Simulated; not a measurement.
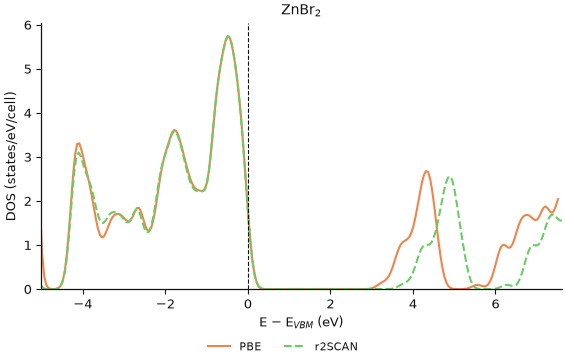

Total densities of states of ZnBr2, space group R-3m (No. 166), 3 atoms in the cell, CdCl2 (3R octahedral) bulk type, uniaxial (z) strain +2.6%, by two methods on the same cell. The curves are built from the levels of the k mesh with Gaussians 0.3 eV wide, which also blur the band edges. Each is counted from its own valence-band top.

Question: How do the methods compare?

Answer: PBE gives a gap of 3.20 eV and r2SCAN gives a gap of 3.73 eV.

Settings. PBE: DFT, PBE, plane waves, PAW, no spin polarisation, 8×8×8 k mesh, 420 eV cutoff. r2SCAN: DFT, r2SCAN, plane waves, PAW, no spin polarisation, 8×8×8 k mesh, 500 eV cutoff.

Wall times with 3 atoms in the input: PBE single point, 4.2 s; r2SCAN single point, 8.5 s. They ran on 4 threads (processor not recorded). Each time covers all that its run computed. The program was a development build.
